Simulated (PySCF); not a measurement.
**Spin–spin coupling calculation of C$_{5}$H$_{10}$O$_{3}$**

C$_{5}$H$_{10}$O$_{3}$, SMILES COCOCC(C)=O, computed with PBE0/6-31G-J indirect spin-spin coupling, non-relativistic, IEF-PCM cyclohexane (PySCF 2.14.0).

The geometry comes from this level: GFN2-xTB. It belongs to a series of runs on one base structure; here: solvent cyclohexane; PBE0/6-31G-J. Figures and captions count atoms from 1; the log counts them from 0 in places.

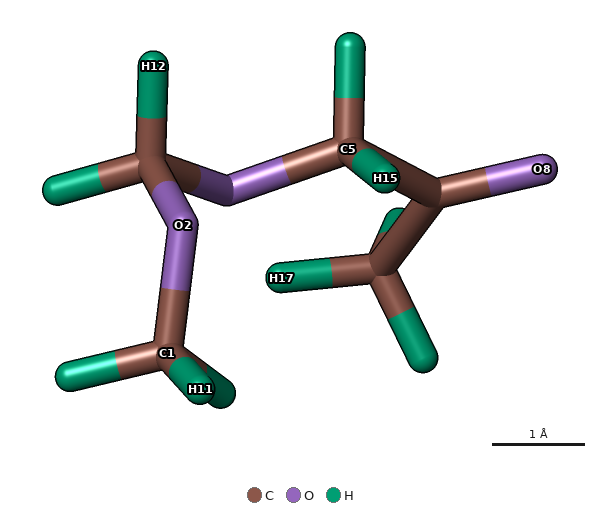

*The structure as given in the input (stick view, seen at a tilt; atoms are numbered from 1 in the order of the input).*

Key numbers

| quantity | value |
| --- | --- |
| outcome | converged |
| total energy | −421.651342 hartree |
| HOMO | −7.22 eV |
| LUMO | −0.48 eV |
| dipole moment | 3.40 D |
| hardware | 1 CPU thread, shared host |
| wall time | 19 s |
| peak memory | 0.89 GiB |

Remarks

Settings noted for this run: solvent cyclohexane; PBE0/6-31G-J.

The input
```
{"job": {"kind": "j", "xc": "PBE0", "basis": "6-31G-J", "solvent": "cyclohexane"}, "charge": 0, "multiplicity": 1}
C      2.416328     0.710689    -0.959156
O      2.187087    -0.365835    -0.071255
C      1.217387    -1.258438    -0.514263
O     -0.069108    -0.713514    -0.561351
C     -0.580547    -0.378493     0.712980
C     -1.888530     0.395514     0.640431
C     -2.480822     0.607465    -0.723071
O     -2.402935     0.797992     1.653058
H      1.497813     1.276071    -1.140912
H      2.806910     0.345417    -1.915334
H      3.153104     1.349629    -0.478750
H      1.261974    -2.109258     0.181670
H      1.420712    -1.597792    -1.541528
H     -0.762308    -1.292070     1.301446
H      0.145753     0.226929     1.272826
H     -3.485215     0.189033    -0.736194
H     -1.872126     0.146527    -1.491712
H     -2.574237     1.676451    -0.905301
```

The first line tells a small driver script what to run in PySCF; the rest is the geometry in Å.

Command:
```bash
OMP_NUM_THREADS=1 python <driver script> task.json out
```

What the program printed
```
coarse grid: 14888 points
cycle   1  E = -421.5184329984  dE =  1.248e+00  |g| = 1.004e+00  |ddm| = 3.885e+00
cycle   2  E = -421.0530471456  dE =  4.654e-01  |g| = 1.865e+00  |ddm| = 2.987e+00
cycle   3  E = -421.7093049566  dE = -6.563e-01  |g| = 2.356e-01  |ddm| = 2.206e+00
cycle   4  E = -421.7197952548  dE = -1.049e-02  |g| = 7.890e-02  |ddm| = 2.830e-01
cycle   5  E = -421.7208041505  dE = -1.009e-03  |g| = 1.977e-02  |ddm| = 7.582e-02
cycle   6  E = -421.7208911970  dE = -8.705e-05  |g| = 3.967e-03  |ddm| = 1.837e-02
cycle   7  E = -421.7208940203  dE = -2.823e-06  |g| = 1.386e-03  |ddm| = 5.193e-03
final grid: 143384 points
cycle   8  E = -421.6512948479  dE = -1.141e-04  |g| = 1.580e-02  |ddm| = 3.076e-02
cycle   9  E = -421.6512149346  dE =  7.991e-05  |g| = 2.581e-02  |ddm| = 3.237e-02
cycle  10  E = -421.6513390489  dE = -1.241e-04  |g| = 3.602e-03  |ddm| = 2.319e-02
cycle  11  E = -421.6513414416  dE = -2.393e-06  |g| = 7.189e-04  |ddm| = 3.549e-03
cycle  12  E = -421.6513415181  dE = -7.652e-08  |g| = 2.672e-04  |ddm| = 7.916e-04
cycle  13  E = -421.6513415335  dE = -1.543e-08  |g| = 2.857e-05  |ddm| = 2.772e-04
cycle  14  E = -421.6513415337  dE = -1.406e-10  |g| = 1.205e-05  |ddm| = 3.363e-05
```

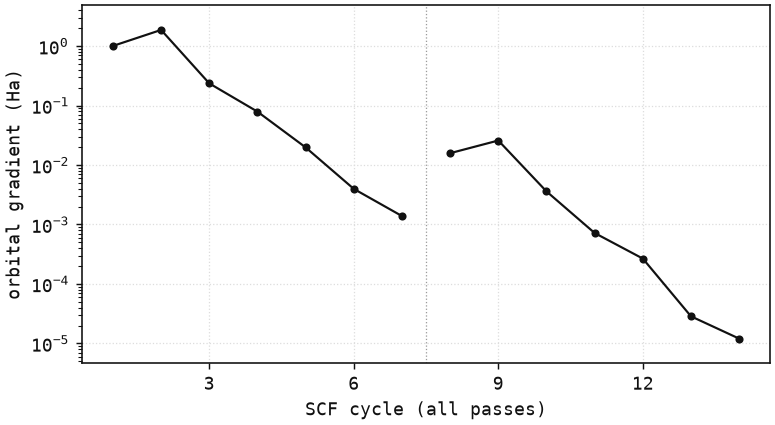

*Convergence of the self-consistent field: orbital gradient against the SCF cycle. The dotted line marks the change from a coarse to the final integration grid.*

The first 7 cycles use a coarse grid, the final grid takes over at cycle 8, and the field converges after 14 cycles in all.

```
converged SCF energy = -421.6513415337

Indirect spin-spin couplings (Hz)
  i      j    bonds     total        FC       PSO       DSO        SD
  0 C    1 O    1     30.779    32.062    -1.149    -0.135         -
  0 C    2 C    2     -2.687    -2.403    -0.268    -0.015         -
  0 C    3 O    3      0.018     0.005     0.021    -0.008         -
  0 C    8 H    1    141.292   139.912     0.457     0.923         -
  0 C    9 H    1    137.674   136.299     0.498     0.877         -
  0 C   10 H    1    146.045   144.742     0.464     0.839         -
  0 C   11 H    3      9.833    10.289     0.150    -0.605         -
  0 C   12 H    3      4.432     4.351     0.040     0.041         -
  0 C   13 H    5     -0.216    -0.032     0.123    -0.306         -
  1 O    2 C    1     38.728    36.718     2.179    -0.169         -
  1 O    4 C    3     -0.101    -0.144     0.059    -0.017         -
  1 O    8 H    2     -2.691    -2.134    -0.631     0.073         -
  1 O    9 H    2     -2.950    -2.410    -0.632     0.092         -
  1 O   10 H    2    -14.856   -14.096    -0.802     0.042         -
  1 O   11 H    2    -21.205   -21.152    -0.048    -0.004         -
  1 O   12 H    2     -2.015    -2.162     0.069     0.077         -
  1 O   13 H    4     -0.443    -0.395    -0.104     0.057         -
  2 C    3 O    1     37.146    35.665     1.657    -0.176         -
  2 C    4 C    2     -2.374    -2.139    -0.252     0.017         -
  2 C    5 C    3      5.092     5.129     0.012    -0.049         -
  2 C    6 C    4     -0.205    -0.172     0.015    -0.049         -
  2 C    8 H    3      2.660     2.769    -0.144     0.036         -
  2 C    9 H    3      1.404     1.455    -0.079     0.028         -
  2 C   10 H    3     11.763    12.220     0.107    -0.563         -
  2 C   11 H    1    164.553   163.170     0.094     1.288         -
  2 C   12 H    1    163.512   162.126     0.099     1.287         -
  2 C   13 H    3      0.681     0.699    -0.080     0.061         -
  2 C   14 H    3      3.200     3.218    -0.166     0.148         -
  2 C   15 H    5     -0.180    -0.027     0.090    -0.244         -
  2 C   17 H    5     -0.204    -0.054     0.078    -0.228         -
  3 O    4 C    1     31.771    32.611    -0.668    -0.171         -
  3 O    5 C    2    -10.790   -10.807     0.059    -0.043         -
  3 O    6 C    3     -2.541    -2.606     0.100    -0.035         -
  3 O    9 H    4     -0.478    -0.428    -0.102     0.052         -
  3 O   11 H    2     -2.160    -2.229     0.021     0.047         -
  3 O   12 H    2    -21.991   -21.861    -0.096    -0.035         -
  3 O   13 H    2     -4.396    -3.917    -0.498     0.019         -
  3 O   14 H    2     -2.917    -2.410    -0.512     0.005         -
  3 O   15 H    4     -0.754    -0.757    -0.063     0.066         -
  3 O   17 H    4     -0.204    -0.212    -0.041     0.049         -
  4 C    5 C    1     43.980    45.583    -1.925     0.322         -
  4 C    6 C    2     11.398    11.407    -0.026     0.017         -
  4 C    7 O    2     -2.241    -4.476     2.227     0.009         -
  4 C    9 H    5     -0.203    -0.022     0.093    -0.274         -
  4 C   11 H    3      3.722     3.583    -0.006     0.145         -
  4 C   12 H    3      9.378     9.787     0.119    -0.528         -
  4 C   13 H    1    140.501   138.878     0.400     1.224         -
  4 C   14 H    1    144.866   143.265     0.334     1.267         -
  4 C   15 H    3      0.827     0.940     0.134    -0.247         -
  4 C   16 H    3      0.382     0.288    -0.075     0.169         -
  4 C   17 H    3      0.793     0.899     0.136    -0.242         -
  5 C    6 C    1     39.924    41.701    -2.043     0.266         -
  5 C    7 O    1     46.593    25.177    21.542    -0.127         -
  5 C   11 H    4     -0.570    -0.457     0.055    -0.167         -
  5 C   12 H    4      0.254     0.437     0.062    -0.245         -
  5 C   13 H    2     -6.271    -6.273    -0.157     0.159         -
  5 C   14 H    2     -6.526    -6.503    -0.196     0.173         -
  5 C   15 H    2     -8.106    -8.002    -0.154     0.049         -
  5 C   16 H    2     -5.476    -5.107    -0.447     0.078         -
  5 C   17 H    2     -8.208    -8.123    -0.138     0.052         -
  6 C    7 O    2     -0.332    -2.560     2.195     0.034         -
  6 C   13 H    3     -0.017     0.081     0.171    -0.269         -
  6 C   14 H    3      0.417     0.532     0.177    -0.292         -
  6 C   15 H    1    125.602   123.414     1.373     0.816         -
  6 C   16 H    1    135.707   133.740     1.089     0.878         -
  6 C   17 H    1    125.856   123.660     1.376     0.821         -
  7 O   11 H    5      0.159     0.005     0.047     0.107         -
  7 O   13 H    3     -1.329    -1.776     0.409     0.037         -
  7 O   14 H    3     -1.369    -1.813     0.437     0.007         -
  7 O   15 H    3     -1.598    -2.082     0.408     0.077         -
  7 O   16 H    3     -2.913    -4.130     0.910     0.306         -
  7 O   17 H    3     -1.555    -2.031     0.394     0.082         -
  8 H    9 H    2    -12.328   -11.159     0.900    -2.069         -
  8 H   10 H    2    -15.074   -13.721     0.916    -2.269         -
  8 H   11 H    4     -2.324    -0.932     0.669    -2.060         -
  8 H   12 H    4      0.246     0.496     0.041    -0.291         -
  8 H   13 H    6     -0.665    -0.022     0.406    -1.049         -
  8 H   14 H    6      0.739     0.034    -0.624     1.330         -
  8 H   15 H    8     -0.235     0.002     0.204    -0.440         -
  8 H   16 H    8      0.709     0.003    -0.499     1.205         -
  8 H   17 H    8      0.470     0.007    -0.321     0.784         -
  9 H   10 H    2    -15.330   -13.892     0.974    -2.412         -
  9 H   11 H    4     -1.829    -0.721     0.548    -1.656         -
  9 H   12 H    4      1.250     0.315    -0.700     1.635         -
  9 H   13 H    6     -0.800     0.003     0.501    -1.304         -
  9 H   14 H    6     -0.710    -0.024     0.346    -1.032         -
  9 H   15 H    8     -0.402    -0.003     0.277    -0.675         -
  9 H   17 H    8     -0.185     0.013     0.116    -0.315         -
 10 H   11 H    4     -1.009     0.333     0.657    -1.999         -
 10 H   12 H    4     -1.766    -0.537     0.614    -1.843         -
 10 H   13 H    6     -0.695    -0.010     0.408    -1.093         -
 10 H   15 H    8     -0.482     0.003     0.329    -0.814         -
 10 H   16 H    8     -0.329     0.000     0.175    -0.504         -
 10 H   17 H    8     -0.202     0.001     0.110    -0.313         -
 11 H   12 H    2    -11.893   -11.060     0.849    -1.682         -
 11 H   13 H    4      1.475     0.468    -0.747     1.755         -
 11 H   14 H    4      0.654     0.627    -0.110     0.136         -
 11 H   15 H    6     -0.392     0.107     0.324    -0.823         -
 11 H   16 H    6     -0.586    -0.043     0.289    -0.832         -
 11 H   17 H    6     -0.706    -0.021     0.450    -1.134         -
 12 H   13 H    4     -1.746    -0.748     0.515    -1.513         -
 12 H   14 H    4     -2.187    -0.883     0.644    -1.948         -
 12 H   15 H    6     -0.450     0.002     0.265    -0.717         -
 12 H   17 H    6     -0.470    -0.009     0.261    -0.723         -
 13 H   14 H    2    -23.332   -22.977     0.831    -1.186         -
 13 H   15 H    4     -0.210     0.253     0.291    -0.754         -
 13 H   16 H    4     -0.664    -0.114     0.366    -0.916         -
 13 H   17 H    4     -3.319    -2.274     0.758    -1.803         -
 14 H   15 H    4     -3.347    -2.324     0.739    -1.762         -
 14 H   16 H    4     -0.594     0.082     0.438    -1.114         -
 14 H   17 H    4      0.261     0.757     0.310    -0.806         -
 15 H   16 H    2    -16.363   -15.121     1.059    -2.301         -
 15 H   17 H    2    -24.733   -23.708     1.193    -2.218         -
 16 H   17 H    2    -16.550   -15.325     1.058    -2.283         -
```

Hardware used: one thread of Intel Xeon 6975P-C. The machine was shared with other jobs.
